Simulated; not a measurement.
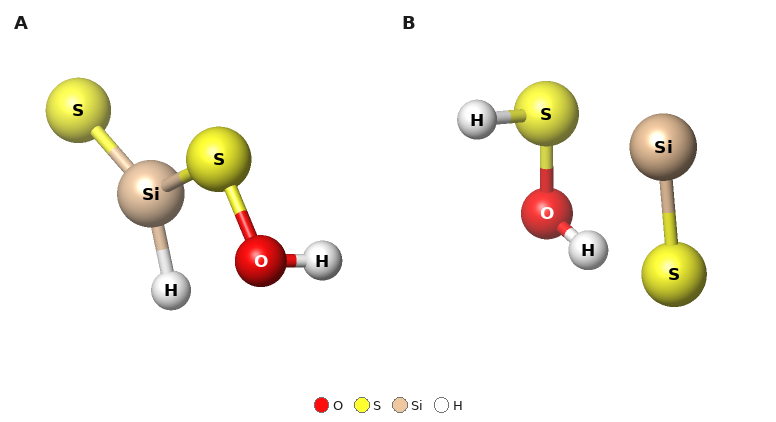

2 stationary structures of one formula. Geometries: PBE-D4/def2-SVP. Electronic energies: PBE-D4/def2-SVP, without zero-point energy. No frequency run is at hand to confirm each as a minimum.

**Which is lowest in energy, and by how much?**

A is lowest (C1); B lies 45.2 kJ/mol above it (C1).

Timing: of two timed runs behind this (inputs of 6 atoms), the shorter took 15 s of wall time and the longer 82 s, on 2 threads of Arm Neoverse V1. The hosts were shared with other jobs. The program was a development build.
